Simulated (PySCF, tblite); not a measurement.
# C4H9B: geometry, infrared bands, NMR shifts and spin-spin couplings, part 2 of 2

tblite 0.8.0 and PySCF 2.14.0. Atoms count from 0. Earlier steps stand in the parts before.

**5. Spin-spin couplings: B3LYP/pcJ-1**

What the job is given:

```
{"job": {"kind": "j", "xc": "B3LYP", "basis": "pcJ-1"}, "charge": 0, "multiplicity": 1}
B      1.776513    -0.945306     0.022268
C      0.431441    -0.327753    -0.479761
C      0.099949     1.160204    -0.217678
C     -1.264342     0.752476     0.356082
C     -0.901329    -0.730773     0.200049
H      2.737586    -0.283427     0.101737
H      1.825534    -2.081531     0.295468
H      0.380404    -0.541800    -1.554153
H      0.759484     1.631144     0.508885
H      0.055231     1.790004    -1.104623
H     -2.107689     1.062715    -0.258348
H     -1.444758     1.074972     1.379931
H     -0.765447    -1.250173     1.146586
H     -1.583255    -1.311226    -0.418609
```

Level: B3LYP/pcJ-1 indirect spin-spin coupling, non-relativistic, gas phase.

The program printed:

```text
coarse grid: 11016 points
cycle   1  E = -182.5648400035  dE =  3.396e-01  |g| = 4.148e-01  |ddm| = 2.908e+00
cycle   2  E = -182.5373504851  dE =  2.749e-02  |g| = 5.353e-01  |ddm| = 8.534e-01
cycle   3  E = -182.6115385008  dE = -7.419e-02  |g| = 5.478e-02  |ddm| = 5.255e-01
cycle   4  E = -182.6121765902  dE = -6.381e-04  |g| = 1.412e-02  |ddm| = 6.095e-02
cycle   5  E = -182.6122290714  dE = -5.248e-05  |g| = 4.241e-03  |ddm| = 1.772e-02
cycle   6  E = -182.6122336610  dE = -4.590e-06  |g| = 9.676e-04  |ddm| = 4.712e-03
final grid: 104392 points
cycle   7  E = -182.6533359993  dE = -9.696e-05  |g| = 6.573e-03  |ddm| = 2.375e-02
cycle   8  E = -182.6533267656  dE =  9.234e-06  |g| = 8.899e-03  |ddm| = 1.321e-02
cycle   9  E = -182.6533466996  dE = -1.993e-05  |g| = 4.189e-04  |ddm| = 7.701e-03
cycle  10  E = -182.6533467290  dE = -2.935e-08  |g| = 2.110e-04  |ddm| = 5.886e-04
cycle  11  E = -182.6533467408  dE = -1.182e-08  |g| = 4.161e-05  |ddm| = 2.329e-04
cycle  12  E = -182.6533467412  dE = -3.841e-10  |g| = 1.119e-05  |ddm| = 3.810e-05
converged SCF energy = -182.6533467412

Indirect spin-spin couplings (Hz)
  i      j    bonds     total        FC       PSO       DSO        SD
  0 B    1 C    1     51.006    53.531    -2.969     0.197     0.247
  0 B    2 C    2     -1.683    -1.410    -0.146    -0.024    -0.103
  0 B    3 C    3      4.280     4.275     0.118    -0.085    -0.028
  0 B    4 C    2     -1.549    -1.261    -0.130    -0.021    -0.137
  0 B    5 H    1    129.417   130.500    -2.011     0.389     0.539
  0 B    6 H    1    129.000   130.076    -1.999     0.388     0.535
  0 B    7 H    2     -2.426    -2.686     0.123    -0.208     0.345
  0 B    8 H    3      6.887     7.043    -0.197     0.061    -0.019
  0 B    9 H    3      2.515     2.634     0.279    -0.402     0.004
  0 B   11 H    4      0.548     0.539     0.284    -0.288     0.012
  0 B   12 H    3      6.695     6.757    -0.146     0.077     0.007
  0 B   13 H    3      2.302     2.419     0.281    -0.396    -0.002
  1 C    2 C    1     27.605    26.126     1.263     0.215         -
  1 C    3 C    2     -7.514    -7.401    -0.147     0.034         -
  1 C    4 C    1     26.520    24.985     1.319     0.216         -
  1 C    5 H    2      4.125     4.629    -0.413    -0.091         -
  1 C    6 H    2      4.027     4.533    -0.419    -0.086         -
  1 C    7 H    1    120.554   118.282     1.293     0.979         -
  1 C    8 H    2     -1.958    -2.224     0.419    -0.153         -
  1 C    9 H    2     -3.605    -3.830     0.420    -0.195         -
  1 C   10 H    3      2.133     2.230     0.241    -0.337         -
  1 C   11 H    3      4.548     4.640     0.312    -0.404         -
  1 C   12 H    2     -1.789    -2.064     0.426    -0.151         -
  1 C   13 H    2     -3.568    -3.801     0.426    -0.194         -
  2 C    3 C    1     29.583    28.301     1.084     0.198         -
  2 C    4 C    2     -6.319    -6.076    -0.268     0.026         -
  2 C    5 H    3      7.019     7.022    -0.028     0.024         -
  2 C    6 H    3      7.706     7.745     0.262    -0.302         -
  2 C    7 H    2     -5.814    -6.088     0.397    -0.123         -
  2 C    8 H    1    138.570   136.987     0.752     0.832         -
  2 C    9 H    1    139.637   138.073     0.753     0.811         -
  2 C   10 H    2     -3.462    -3.665     0.419    -0.217         -
  2 C   11 H    2     -3.294    -3.476     0.414    -0.232         -
  2 C   12 H    3      1.602     1.714     0.239    -0.352         -
  2 C   13 H    3      6.035     6.162     0.306    -0.432         -
  3 C    4 C    1     29.740    28.485     1.057     0.198         -
  3 C    5 H    4     -0.227    -0.219     0.233    -0.240         -
  3 C    6 H    4     -0.287    -0.279     0.247    -0.255         -
  3 C    7 H    3      0.962     1.051     0.207    -0.296         -
  3 C    8 H    2     -3.450    -3.649     0.411    -0.213         -
  3 C    9 H    2     -3.677    -3.874     0.433    -0.235         -
  3 C   10 H    1    138.448   136.807     0.832     0.809         -
  3 C   11 H    1    138.737   137.119     0.813     0.804         -
  3 C   12 H    2     -3.520    -3.717     0.408    -0.211         -
  3 C   13 H    2     -3.589    -3.784     0.433    -0.238         -
  4 C    5 H    3      6.143     6.180     0.248    -0.284         -
  4 C    6 H    3      5.946     5.941    -0.007     0.013         -
  4 C    7 H    2     -6.457    -6.746     0.406    -0.117         -
  4 C    8 H    3      1.689     1.796     0.246    -0.353         -
  4 C    9 H    3      5.925     6.051     0.305    -0.431         -
  4 C   10 H    2     -3.335    -3.531     0.413    -0.217         -
  4 C   11 H    2     -3.239    -3.415     0.409    -0.233         -
  4 C   12 H    1    138.226   136.644     0.753     0.829         -
  4 C   13 H    1    140.698   139.173     0.717     0.808         -
  5 H    6 H    2      5.338     5.625     1.895    -2.183         -
  5 H    7 H    3     -1.515    -1.440     1.066    -1.141         -
  5 H    8 H    4     -0.211    -0.230    -0.832     0.851         -
  5 H    9 H    4     -0.249    -0.172     0.521    -0.598         -
  5 H   10 H    5     -0.154    -0.090     1.198    -1.262         -
  5 H   12 H    4     -0.169    -0.077     0.716    -0.808         -
  5 H   13 H    4     -0.448    -0.352     1.372    -1.468         -
  6 H    7 H    3     -1.400    -1.341     0.834    -0.894         -
  6 H    8 H    4     -0.176    -0.067     0.829    -0.938         -
  6 H    9 H    4     -0.358    -0.263     1.342    -1.437         -
  6 H   10 H    5     -0.170    -0.106     1.182    -1.246         -
  6 H   12 H    4     -0.173    -0.184    -0.674     0.685         -
  6 H   13 H    4     -0.234    -0.159     0.440    -0.515         -
  7 H    8 H    3     10.172    10.239     2.339    -2.407         -
  7 H    9 H    3     13.556    13.560    -0.280     0.275         -
  7 H   10 H    4     -0.485    -0.329     0.567    -0.723         -
  7 H   11 H    4     -2.084    -1.935     2.183    -2.332         -
  7 H   12 H    3     10.581    10.649     2.333    -2.402         -
  7 H   13 H    3     14.526    14.526    -0.284     0.284         -
  8 H    9 H    2    -12.602   -12.743     2.556    -2.415         -
  8 H   10 H    3      8.006     8.113     2.311    -2.418         -
  8 H   11 H    3     11.941    11.983    -0.095     0.053         -
  8 H   12 H    4     -0.302    -0.146     0.753    -0.909         -
  8 H   13 H    4     -1.198    -1.049     2.212    -2.361         -
  9 H   10 H    3     12.057    12.097    -0.068     0.027         -
  9 H   11 H    3      5.415     5.524     2.110    -2.219         -
  9 H   12 H    4     -1.215    -1.064     2.211    -2.362         -
  9 H   13 H    4      0.765     0.918     1.231    -1.384         -
 10 H   11 H    2    -12.903   -13.033     2.613    -2.483         -
 10 H   12 H    3      7.966     8.075     2.311    -2.420         -
 10 H   13 H    3     11.868    11.911    -0.062     0.019         -
 11 H   12 H    3     11.998    12.040    -0.097     0.055         -
 11 H   13 H    3      5.443     5.554     2.111    -2.222         -
 12 H   13 H    2    -12.609   -12.748     2.557    -2.418         -
```

Run time: 51 s. Hardware: 1 thread of Arm Neoverse N1, shared host; peak memory 0.92 GiB.

Couplings of 1 Hz or more, nine at most for each number of bonds, with means over like pairs (isotopes 11B, 13C, 1H):

| pair | bonds | J (Hz) | Fermi contact (Hz) | dihedral (°) |
| --- | --- | --- | --- | --- |
| C2–H9 | 1 | 140.2 | 138.6 | – |
| C3–H11 | 1 | 138.7 | 137.1 | – |
| C3–H10 | 1 | 138.4 | 136.8 | – |
| C2–H8 | 1 | 138.4 | 136.8 | – |
| B0–H5 | 1 | 129.2 | 130.3 | – |
| C1–H7 | 1 | 120.6 | 118.3 | – |
| B0–C1 | 1 | 51.0 | 53.5 | – |
| C2–C3 | 1 | 29.7 | 28.4 | – |
| C1–C2 | 1 | 27.1 | 25.6 | – |
| H10–H11 | 2 | -12.9 | -13.0 | – |
| H8–H9 | 2 | -12.6 | -12.7 | – |
| C1–C3 | 2 | -7.5 | -7.4 | – |
| C2–C4 | 2 | -6.3 | -6.1 | – |
| C2–H7 | 2 | -6.1 | -6.4 | – |
| H5–H6 | 2 | 5.3 | 5.6 | – |
| C1–H5 | 2 | 4.1 | 4.6 | – |
| C3–H9 | 2 | -3.6 | -3.8 | – |
| C1–H9 | 2 | -3.6 | -3.8 | – |
| H7–H9 | 3 | 14.0 | 14.0 | -11 |
| H8–H11 | 3 | 12.0 | 12.0 | 6 |
| H9–H10 | 3 | 12.0 | 12.0 | 6 |
| H7–H8 | 3 | 10.4 | 10.4 | -137 |
| H8–H10 | 3 | 8.0 | 8.1 | 132 |
| B0–H8 | 3 | 6.8 | 6.9 | -13 |
| C2–H5 | 3 | 6.7 | 6.7 | – |
| C2–H13 | 3 | 6.0 | 6.1 | – |
| H9–H11 | 3 | 5.4 | 5.5 | -120 |
| H7–H11 | 4 | -2.1 | -1.9 | – |
| H8–H13 | 4 | -1.2 | -1.1 | – |

The spin-dipole term was solved for some atoms only; pairs without it lack that part.

Quadrupole couplings from the field gradients of the same density:

| atom | isotope | eQq/h (MHz) | η |
| --- | --- | --- | --- |
| B0 | 11B | 5.991 | 0.02 |

Joined with the shifts from before (PBE0/pcSseg-1, scaled to CDCl3 for protons on carbon, raw for the others), the couplings predict the line list below for 300 MHz. H–H couplings in it are scaled by factors fitted to measured ones, so they differ from the table. Couplings to quadrupolar nuclei are left out.

¹H NMR δ 7.92 (br, 2H), 2.54 (m, 2H), 2.45 (m, 1H), 2.34 (m, 2H), 2.10 (m, 1H), 1.87 (m, 1H).

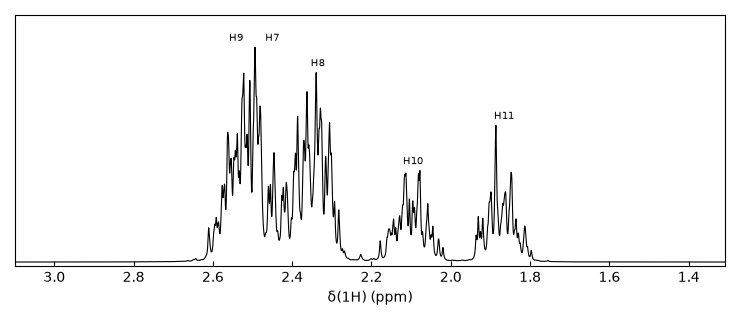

Simulated proton spectrum at 300 MHz, by exact diagonalisation of each spin system; lines 1.2 Hz wide, exchangeable protons uncoupled, protons on B, Al or Ga left out.

**6. Summary of results**

What follows sums up all 2 parts.

| quantity | value |
| --- | --- |
| strongest single infrared mode (GFN2-xTB) | 2669 cm⁻¹, 139 km/mol |
| zero-point energy (GFN2-xTB) | 74.7 kcal/mol |
| ¹³C shifts against TMS (PBE0/pcSseg-1, means over atoms taken as alike) | 38.9, 26.5, 18.1 ppm |
| ¹H shifts against TMS (PBE0/pcSseg-1, means over atoms taken as alike) | 7.92, 2.58, 2.49, 2.37, 2.11, 1.87 ppm |
| ¹¹B shifts against BF3·OEt2 (PBE0/pcSseg-1) | 91.7 ppm |
| surface potential, least and greatest | -0.35 V and 1.38 V |
| largest coupling of the table (B3LYP/pcJ-1) | ¹J(C,H) C2–H9, 140.2 Hz |

In words: Relaxing lowered the energy by 0.675 eV in 99 steps; the close pair that moved most is B0–C1, from 1.621 to 1.563 Å. The lowest mode is slightly imaginary (11i cm⁻¹), a soft motion within the noise of the Hessian, so the minimum is not strictly shown. The strongest single mode, at 2669 cm⁻¹, moves mainly H6 and H5. Unscaled tight-binding wavenumbers are off by several per cent, some by more. Its intensities can rank the bands wrongly. At PBE0/pcSseg-1: The widest tensor belongs to B0: span 191 ppm, with a paramagnetic part of -183 ppm. By nearest atom (PBE0/pcSseg-1), the HOMO sits on C1 23 %; B0 16 % and the LUMO on B0 50 %; H5, H6 about 15 % each. Of the pairs tabulated at B3LYP/pcJ-1, C2–H9 (mean over like pairs) couples most strongly (140.2 Hz; Fermi contact 138.6 Hz). Couplings across rotatable bonds belong to this one conformer; where others are populated, the observed values are averages.
